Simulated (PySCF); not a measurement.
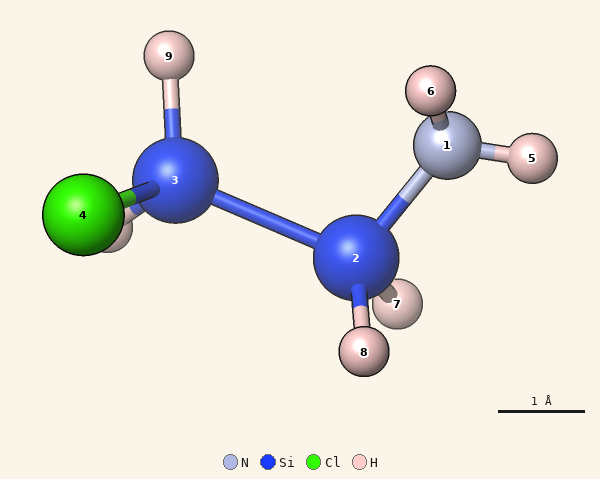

**Figure 1.** The structure as given in the input (ball-and-stick view, seen at a tilt; atoms are numbered from 1 in the order of the input). Bond lengths as drawn: Cl–Si 2.03 Å, H–N 1.01 Å, H–Si 1.47 to 1.48 Å, N–Si 1.72 Å and Si–Si 2.31 Å.

Run report: Si₂NH₆Cl, NMR shielding calculation

- system: Si₂NH₆Cl, SMILES N[SiH2][SiH2]Cl
- method: GIAO BHandHLYP/6-31G* NMR shielding, non-relativistic, gas phase (PySCF 2.14.0)

Some settings of this run were made unusual or wrong on purpose. The geometry comes from this level: GFN2-xTB. Figures and captions count atoms from 1; the log counts them from 0 in places.

The input:
```
{"job": {"kind": "nmr", "xc": "BHandHLYP", "basis": "6-31G*", "pop": true, "scf": {"guess": "1e", "max_cycle": 92}}, "charge": 0, "multiplicity": 1}
N     -1.675628    -0.492681     0.316463
Si    -0.551756     0.684264    -0.252518
Si     1.517508    -0.336497    -0.226659
Cl     2.641103     0.339113     1.328709
H     -2.662168    -0.305951     0.235135
H     -1.495471    -0.976898     1.181222
H     -1.030502     0.983807    -1.605406
H     -0.575300     1.958189     0.493962
H      1.521600    -1.794320    -0.072914
H      2.319497    -0.054372    -1.420521
```

The first line tells a small driver script what to run in PySCF; the rest is the geometry in Å.

Run on 1 CPU thread, shared host.

Launch command:
```bash
OMP_NUM_THREADS=1 python <driver script> task.json out
```

Output:
```
final grid: 78824 points
cycle   1  E = -990.7717969402  dE =  5.341e+01  |g| = 1.203e+01  |ddm| = 2.204e+01
cycle   2  E = -971.1331428295  dE =  1.964e+01  |g| = 7.554e+00  |ddm| = 1.935e+01
cycle   3  E = -1043.9087980705  dE = -7.278e+01  |g| = 6.587e+00  |ddm| = 1.856e+01
cycle   4  E = -1087.7798333885  dE = -4.387e+01  |g| = 3.846e+00  |ddm| = 2.957e+01
cycle   5  E = -1089.8059161945  dE = -2.026e+00  |g| = 3.575e+00  |ddm| = 2.791e+01
cycle   6  E = -1097.2292742060  dE = -7.423e+00  |g| = 9.609e-01  |ddm| = 8.771e+00
cycle   7  E = -1097.2611490664  dE = -3.187e-02  |g| = 7.434e-01  |ddm| = 1.050e+00
cycle   8  E = -1097.3438619624  dE = -8.271e-02  |g| = 6.506e-01  |ddm| = 5.487e-01
cycle   9  E = -1097.4278662731  dE = -8.400e-02  |g| = 4.345e-01  |ddm| = 4.554e-01
cycle  10  E = -1097.4961613329  dE = -6.830e-02  |g| = 1.625e-01  |ddm| = 6.239e-01
cycle  11  E = -1097.5070098085  dE = -1.085e-02  |g| = 1.496e-02  |ddm| = 3.704e-01
cycle  12  E = -1097.5071153338  dE = -1.055e-04  |g| = 4.477e-03  |ddm| = 4.450e-02
cycle  13  E = -1097.5071219663  dE = -6.633e-06  |g| = 9.795e-04  |ddm| = 6.876e-03
cycle  14  E = -1097.5071223457  dE = -3.793e-07  |g| = 2.028e-04  |ddm| = 1.837e-03
cycle  15  E = -1097.5071223649  dE = -1.922e-08  |g| = 5.444e-05  |ddm| = 5.122e-04
cycle  16  E = -1097.5071223662  dE = -1.339e-09  |g| = 1.278e-05  |ddm| = 1.243e-04
cycle  17  E = -1097.5071223663  dE = -8.595e-11  |g| = 3.403e-06  |ddm| = 3.416e-05
converged SCF energy = -1097.5071223663

GIAO shielding tensors (ppm)
atom      isotropic    diamagn.    paramagn.     s11        s22        s33       span
  0 N      272.656     319.576     -46.921    239.011    266.074    312.882     73.871
  1 Si     449.775     879.565    -429.790    414.372    438.639    496.316     81.944
  2 Si     432.264     878.486    -446.222    387.245    424.623    484.925     97.680
  3 Cl    1085.382    1147.917     -62.534   1022.674   1114.160   1119.313     96.639
  4 H       33.015      29.125       3.890     24.849     28.827     45.368     20.518
  5 H       33.278      30.535       2.743     25.287     30.877     43.669     18.382
  6 H       27.691      29.894      -2.203     24.424     26.237     32.412      7.989
  7 H       27.531      29.707      -2.176     23.996     26.223     32.373      8.377
  8 H       27.416      29.532      -2.116     23.664     26.231     32.353      8.689
  9 H       27.511      28.859      -1.347     23.245     26.341     32.948      9.704
```

What the run reported:

```tsv
quantity	value
outcome	converged
total energy	−1097.507122 hartree
HOMO	−8.63 eV
LUMO	0.63 eV
dipole moment	2.36 D
isotropic shielding, N	272.7 ppm
isotropic shielding, Si	432.3 to 449.8 ppm
isotropic shielding, Cl	1085.4 ppm
isotropic shielding, H	27.4 to 33.3 ppm
wall time	6.7 s
peak memory	0.43 GiB
```

Some settings of this run were drawn to be unusual or wrong. It converged; results that depend on the unusual settings are not reference values.

Hardware: one thread of Arm Neoverse V1. The machine was shared with other jobs.
